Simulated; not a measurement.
CHClFNSi (charge +1): single-point calculation

The run: single-point calculation of CHClFNSi, charge +1, multiplicity 2. Method and program: RPA (PBE)/6-31G*, UKS.

The geometry is that of the parent species in another charge or spin state. The geometry comes from this level: PBE0-D4/def2-TZVP.

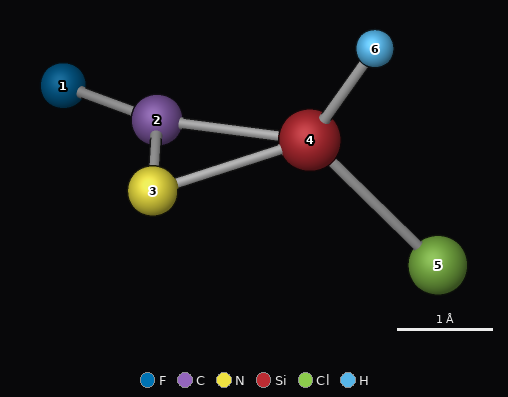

The structure (ball-and-stick view, seen at a tilt; atoms are numbered from 1 in the order of the input). Bond lengths as drawn: Cl–Si 2.02 Å, C–F 1.31 Å, C–N 1.27 Å, C–Si 1.76 Å, H–Si 1.47 Å and N–Si 1.77 Å.

Input:
```yaml
crystal:
  periodic: [false, false, false]
  atoms:
    - {symbol: F, position_ang: [0.158300, -2.281300, -0.638700]}
    - {symbol: C, position_ang: [0.216600, -1.043700, -0.212100]}
    - {symbol: "N", position_ang: [1.240300, -0.391700, 0.161000]}
    - {symbol: Si, position_ang: [-0.233900, 0.593200, 0.234800]}
    - {symbol: Cl, position_ang: [-0.525700, 2.070200, -1.116500]}
    - {symbol: H, position_ang: [-0.813600, 0.989400, 1.525400]}
basis:
  gaussian:
    orbitals: 6-31G_st_-spherical.json
total_charge: 1
magnetization:
  spin_polarized: true
  initial_magnetization: 1
hamiltonian:
  xc: pbe
correlation:
  method: rpa
  frozen_orbitals: {C: 1, Cl: 5, F: 1, H: 0, "N": 1, Si: 5}
accuracy: high
```

Hardware: 1 thread of Arm Neoverse V2, 24 GiB of memory available, shared host.

Launched with:
```bash
dft run in.yaml --threads 1 --pin off --max-ram 2610MiB --events-out events.jsonl --progress --plain --runs-dir runs
```

Log:
```
Functional definition: PBE
  name "PBE"
  parameter kappa = 0.804
  parameter beta = 0.06672455060314922
  exchange = pbe_x(kappa = kappa, mu = beta*pi^2/3)
  correlation = pbe_c(beta = beta)
1729 factors; integrals over basis functions are off by at most 8.7e-9 eV
mean field evaluation 1: about -25617.8529 eV, gradient 5.4e1 eV
mean field evaluation 2: about -25617.8353 eV, gradient 5.4e1 eV
mean field evaluation 4: about -25632.5447 eV, gradient 1.8e1 eV
mean field evaluation 8: about -25634.5119 eV, gradient 1.3e0 eV
mean field evaluation 16: about -25634.5192 eV, gradient 1.3e-3 eV
mean field evaluation 32: about -25632.8174 eV, gradient 4.5e0 eV
mean field evaluation 64: about -25613.2022 eV, gradient 3.5e1 eV
mean field -25634.51923987 eV, -942.0512063641 hartree, gradient 7.5e-8 eV, S^2 0.752196; 2 other end points of the search recorded, 0 dependent functions left out
13 core orbitals not correlated: weight in the atoms' cores, before any rotation towards them, 1.000 or more for the frozen orbitals, at most 0.000 for the correlated occupied ones
reference -25587.18439814 eV, -940.3116830150 hartree; 14, 13 occupied and 53, 54 virtual orbitals, 1729 factors
Total energy: -25614.71678828 eV, -941.3234796905 hartree
```

Results in brief:

```json
{"quantity": "outcome", "value": "converged"}
{"quantity": "total energy", "value": "−941.323480 hartree"}
{"quantity": "SCF energy", "value": "−942.051206 hartree"}
{"quantity": "correlation energy", "value": "−1.011797 hartree"}
{"quantity": "basis functions", "value": "80"}
{"quantity": "⟨S²⟩", "value": "0.752"}
{"quantity": "SCF solution under orbital rotations", "value": "stable"}
{"quantity": "wall time", "value": "14 s"}
{"quantity": "peak memory", "value": "0.33 GiB"}
```
